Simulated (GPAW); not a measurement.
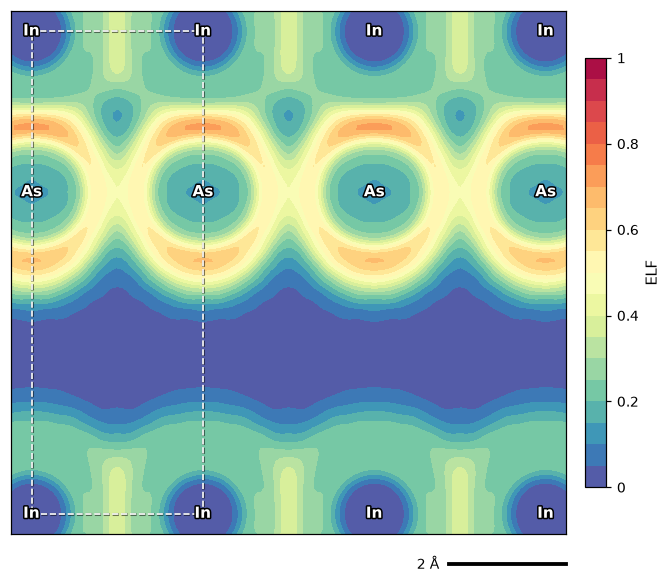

The picture shows: InAs. ELF on the (110) plane of the conventional cell.

Space group P-6m2; a generated structure, not necessarily the stable one.

All numbers below come from GPAW 26.7.0, Kohn-Sham DFT of a periodic cell, PBE, GPAW PAW data sets (gpaw-data 1.2.1).

Core electrons are frozen (PAW), and the valence fields are smoothed inside the atomic spheres.

```
In As
1.0
     4.73122    0.00000    0.00000
    -2.36561    4.09736    0.00000
     0.00000    0.00000    2.91089
In As
1 1
Direct
  0.00000 0.00000 0.00000
  0.66667 0.33333 0.00000
```

**Read the bonding off the picture.**

The section cuts through In and As sites. In–As (2.73 Å): the ELF peaks at about 0.70 between the atoms. In–In (2.91 Å): the ELF is about 0.40 at the midpoint.

Timing: the PBE single point behind this (2 atoms in its input) needed 20 s of wall time on one thread of Arm Neoverse V2. The host was shared, so the time is rough.
